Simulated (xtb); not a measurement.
## C8H18: polarizability calculation

System: C8H18, SMILES CCCC(C)(C)CC.
Method: PTB (xtb 6.7.1 later snapshot).

The geometry comes from this level: PBE0-D4/def2-TZVP.

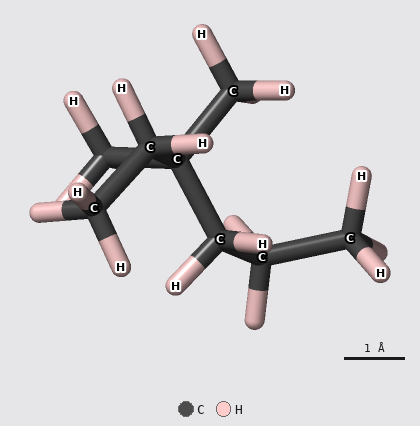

Fig. 1: The structure as given in the input (stick view, seen at a tilt). Bond lengths as drawn: C–C 1.52 to 1.54 Å and C–H 1.09 to 1.10 Å.

Input file (input.xyz)
```
26

C      2.697600     1.276800    -0.066700
C      1.614200     0.786100    -1.015400
C      0.751300    -0.349000    -0.454500
C     -0.585800     0.044400     0.196200
C     -1.551300     0.575900    -0.861100
C     -0.390100     1.118800     1.262600
C     -1.193600    -1.184700     0.893600
C     -1.477500    -2.398300     0.023600
H      3.382500     0.463700     0.190200
H      2.281800     1.660500     0.866700
H      3.289400     2.076300    -0.519800
H      2.095800     0.442700    -1.936000
H      0.981000     1.626800    -1.317000
H      1.343300    -0.910500     0.279800
H      0.528600    -1.054200    -1.260400
H     -1.175700     1.494600    -1.318000
H     -2.523200     0.806900    -0.415200
H     -1.711400    -0.147700    -1.663600
H      0.301200     0.784100     2.041100
H     -0.000100     2.046200     0.837100
H     -1.344200     1.354300     1.743200
H     -0.518200    -1.478900     1.706000
H     -2.125500    -0.868400     1.377400
H     -2.172000    -2.166500    -0.787200
H     -0.567800    -2.805900    -0.422200
H     -1.930300    -3.194100     0.619700
```

File .CHRG
```
0
```

File .UHF
```
0
```

Launched with:
```bash
xtb input.xyz --ptb --alpha | tee input.out
```

Output
```
* xtb version 6.7.1
   ID    Z sym.   atoms
    1    6 C      1-8
    2    1 H      9-26

           -------------------------------------------------
          |                Calculation Setup                |
           -------------------------------------------------

          program call               : xtb input.xyz --ptb --alpha
          coordinate file            : input.xyz
          omp threads                :                     1

           -------------------------------------------------
          |                      P T B                      |
           -------------------------------------------------

                              @@@ @

          ...................................................
          :                      SETUP                      :
          :.................................................:
          :  # atomic orbitals                 194          :
          :  # shells                           94          :
          :  # electrons                        50          :
          :  # open shells                       0          :
          :  max. iterations                     2          :
          :  Hamiltonian                       PTB          :
          :  PC potential                    false          :
          :  electronic temp.          300.0000000     K    :
          :  -> integral cutoff          0.2500000E+02      :
          :  verbosity level                     2          :
          ...................................................

          --- Calculation progress: ---
              1st iteration...
              2nd iteration...
          --- Two-step SCF done. ---

           -------------------------------------------------
          |                Property Printout                |
           -------------------------------------------------

    * Orbital Energies and Occupations

         #    Occupation            Energy/Eh            Energy/eV
      -------------------------------------------------------------
         1        2.0000           -1.0583881             -28.8002
       ...           ...                  ...                  ...
        13        2.0000           -0.5283749             -14.3778
        14        2.0000           -0.5202417             -14.1565
        15        2.0000           -0.5152696             -14.0212
        16        2.0000           -0.4966335             -13.5141
        17        2.0000           -0.4897309             -13.3263
        18        2.0000           -0.4796985             -13.0533
        19        2.0000           -0.4668674             -12.7041
        20        2.0000           -0.4616831             -12.5630
        21        2.0000           -0.4546539             -12.3718
        22        2.0000           -0.4438322             -12.0773
        23        2.0000           -0.4248191             -11.5599
        24        2.0000           -0.4128913             -11.2353
        25        2.0000           -0.4069977             -11.0750 (HOMO)
        26                          0.1192439               3.2448 (LUMO)
        27                          0.1844702               5.0197
        28                          0.2168535               5.9009
        29                          0.2261767               6.1546
        30                          0.2415591               6.5732
        31                          0.2439672               6.6387
        32                          0.2480267               6.7491
        33                          0.2526534               6.8750
        34                          0.2634110               7.1678
        35                          0.2651394               7.2148
        36                          0.2798594               7.6154
       ...                                ...                  ...
       194                        388.6999021           10577.0627
      -------------------------------------------------------------
                  HL-Gap            0.5262417 Eh           14.3198 eV
             Fermi-level            0.0000000 Eh            0.0000 eV

    * Atomic partial charges (q)     Shell populations (p)
    ------------------------------------------------------------------------------------
      #  sym   q                     1          2          3          4          5
    ------------------------------------------------------------------------------------
      1  C    -0.14073               0.53822    0.26561    2.21597    0.88258    0.23836
      2  C    -0.08720               0.52792    0.25306    2.18440    0.81392    0.30790
      3  C    -0.09228               0.53151    0.25125    2.18728    0.81579    0.30646
      4  C    -0.03143               0.51998    0.22798    2.11876    0.73856    0.42615
      5  C    -0.14260               0.53700    0.26465    2.21694    0.88390    0.24012
      6  C    -0.14353               0.53672    0.26422    2.21722    0.88480    0.24056
      7  C    -0.09912               0.53078    0.25139    2.18641    0.81542    0.31513
      8  C    -0.13972               0.53649    0.26570    2.21740    0.88148    0.23864
      9  H     0.04904               0.67310    0.13702    0.14084
     10  H     0.04510               0.67312    0.13950    0.14228
     11  H     0.05194               0.67275    0.13348    0.14184
     12  H     0.04672               0.67799    0.13603    0.13926
     13  H     0.04186               0.67626    0.14279    0.13908
     14  H     0.04668               0.67110    0.14510    0.13711
     15  H     0.04493               0.67522    0.14005    0.13980
     16  H     0.04970               0.67062    0.13687    0.14281
     17  H     0.05297               0.66946    0.13687    0.14070
     18  H     0.04978               0.67037    0.13795    0.14189
     19  H     0.05051               0.66884    0.14012    0.14053
     20  H     0.05097               0.66889    0.13937    0.14077
     21  H     0.05176               0.67086    0.13672    0.14065
     22  H     0.04605               0.67519    0.14081    0.13794
     23  H     0.04678               0.67486    0.14054    0.13781
     24  H     0.04924               0.67192    0.13692    0.14191
     25  H     0.04873               0.67230    0.13679    0.14218
     26  H     0.05386               0.67244    0.13147    0.14222
    ------------------------------------------------------------------------------------
      total:   0.00000

Wiberg/Mayer (AO) data.
largest (>0.10) Wiberg bond orders for each atom

 ---------------------------------------------------------------------------
     #   Z sym  total        # sym  WBO       # sym  WBO       # sym  WBO
 ---------------------------------------------------------------------------
     1   6      3.955 --     2      1.009    11      0.989     9      0.987
                            10      0.983
     2   6      3.974 --     3      1.016     1      1.009    12      0.980
                            13      0.974
     3   6      4.009 --     2      1.016     4      0.995    15      0.980
                            14      0.972
     4   6      4.053 --     6      1.006     5      1.005     3      0.995
                             7      0.991
     5   6      3.979 --     4      1.005    16      0.987    18      0.984
                            17      0.984
     6   6      3.979 --     4      1.006    21      0.989    19      0.983
                            20      0.981
     7   6      4.004 --     8      1.016     4      0.991    22      0.978
                            23      0.977
     8   6      3.957 --     7      1.016    26      0.988    25      0.985
                            24      0.984
     9   1      1.003 --     1      0.987
    10   1      0.992 --     1      0.983
    11   1      1.006 --     1      0.989
    12   1      1.000 --     2      0.980
    13   1      0.988 --     2      0.974
    14   1      0.998 --     3      0.972
    15   1      0.984 --     3      0.980
    16   1      0.989 --     5      0.987
    17   1      0.998 --     5      0.984
    18   1      0.988 --     5      0.984
    19   1      0.995 --     6      0.983
    20   1      0.988 --     6      0.981
    21   1      0.997 --     6      0.989
    22   1      0.997 --     7      0.978
    23   1      0.998 --     7      0.977
    24   1      0.994 --     8      0.984
    25   1      0.994 --     8      0.985
    26   1      1.003 --     8      0.988
 ---------------------------------------------------------------------------

Topologies differ in total number of bonds
Writing topology from bond orders to xtbtopo.mol

 --------------------------------------
    Molecular dipole moment (a.u.)
    X        Y        Z
 --------------------------------------
    0.0041  -0.0041  -0.0381
 --------------------------------------
    Total dipole moment (a.u. / Debye):
    0.0385   0.0979

 --------------------------------------
    Molecular quadrupole tensor: (a.u.)
         X         Y         Z
    X    0.2989
    Y   -2.4894   -0.0378
    Z   -1.4207   -1.4464   -0.2611

 --------------------------------------
    Numerical polarizability tensor: (a.u.)
         X         Y         Z
    X   89.6663    2.8796   -0.1044
    Y    2.8796   89.7076    0.1579
    Z   -0.1044    0.1579   87.7279
 --------------------------------------
    Total isotropic dipole polarizability (a.u. / Å³):
   89.0339  13.1935

------------------------------------------------------------------------
------------------------------------------------------------------------
 total:
 *  cpu-time:     0 d,  0 h,  0 min,  0.154 sec
 * ratio c/w:     1.000 speedup
 SCF:
 *  cpu-time:     0 d,  0 h,  0 min,  0.152 sec
 * ratio c/w:     1.000 speedup
```

Standard error
```
normal termination of xtb
```

Results in brief

- outcome: converged
- electrons treated: 50
- HOMO: −11.07 eV
- LUMO: 3.24 eV
- dipole moment: 0.10 D
- hardware: 1 thread of Arm Neoverse V2, 24 GiB of memory available, shared host
- peak memory: 0.073 GiB
